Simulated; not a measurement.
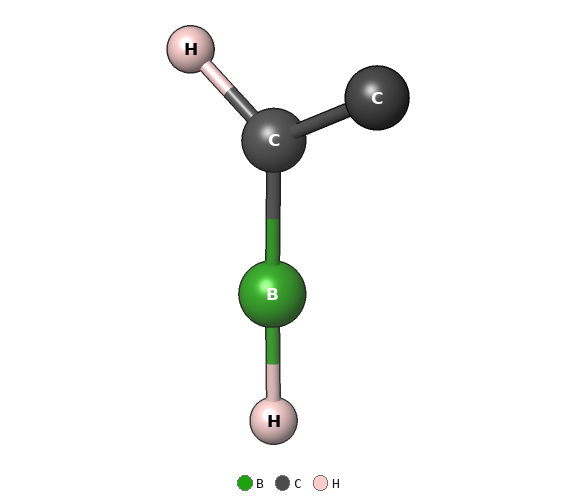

The species has charge +1 and is a spin singlet. Computed geometry: PBE0-D4/def2-TZVP optimisation. No frequency run is at hand to confirm it as a minimum. Properties computed with RKS PBE0-D4/def2-TZVPP.

Computed properties:

The species is C₂H₂B⁺.
- HOMO energy (Kohn–Sham orbital): −15.61 eV
- LUMO energy (Kohn–Sham orbital): −10.14 eV
- HOMO–LUMO gap: 5.47 eV

Run time: the PBE0-D4/def2-TZVPP run behind this (5 atoms in its input) took 0.75 s of wall time on 2 threads of Arm Neoverse V2. The host was shared with other jobs. The program was a development build.
